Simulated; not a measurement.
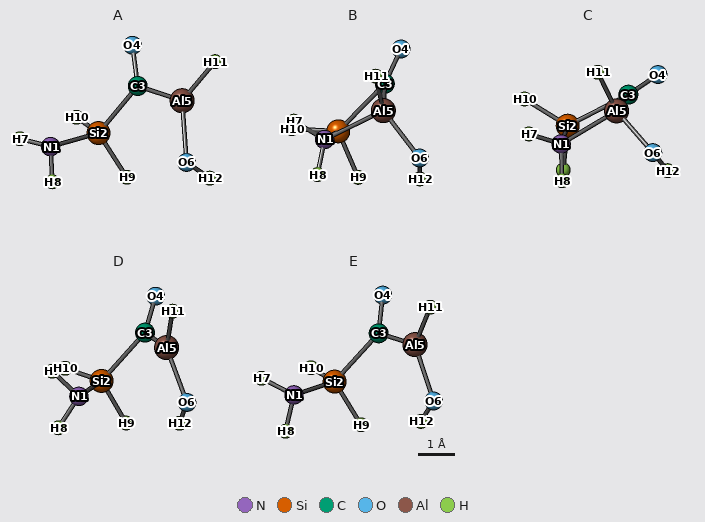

5 geometries from one relaxation of CH₆AlNO₂Si, in shuffled order. The picture is a ball-and-stick view, seen at a tilt.

The run was meant to prepare an end point of a later path (torsion) calculation, from a guessed geometry; whether the relaxed structure still is that end point isn't judged here.

The calculation used RKS PBE0/STO-3G. Settings: no spin polarisation; force threshold 0.015 eV/Å; at most 40 steps.

Put them in the order of the run, from the start to the converged end.

Answer. A, E, D, B, C. They are steps 0, 6, 11, 16, 30, at +274.7 kJ/mol, +167.6 kJ/mol, +147.1 kJ/mol, +11.5 kJ/mol relative to the last. After 29 accepted moves (30 points after the start) the energy has fallen by 274.7 kJ/mol. The largest force component goes from 3.4 to 0.0057 eV/Å. The line search rejected the trial step at point 18 of the run, counted from 0. The largest move after the best rigid fit is that of H11, 2.50 Å. Largest moves by element: H 2.50 Å, O 1.91 Å, N 1.16 Å, Al 1.04 Å, C 0.80 Å, Si 0.45 Å. Some distances before and after: N1–Al5 4.046 → 1.969 Å, Si2–C3 1.868 → 2.017 Å, Al5–O6 1.855 → 1.721 Å, Al5–H11 1.569 → 1.497 Å. New bonds form: N1–Al5 (4.05 → 1.97 Å). Bond angles that change, for instance: Si2–C3–Al5 120.6° → 92.8°, N1–Si2–C3 110.3° → 85.1°, C3–Si2–H9 110.2° → 126.8°.

Limits of the set-up: STO-3G is a minimal basis, so the numbers are rough.

The PBE0/STO-3G relaxation behind this (12 atoms in its input) took 2.4 min of wall time on one thread of AMD EPYC 7R43 (Zen 3), with a peak memory of 0.19 GiB. Launch command: `dft run input.yaml --threads 1 --pin off --max-ram 2048MiB --backend cpu --events-out ev --progress --plain --runs-dir out`. The host was shared, so the time is rough. The program was a development build.
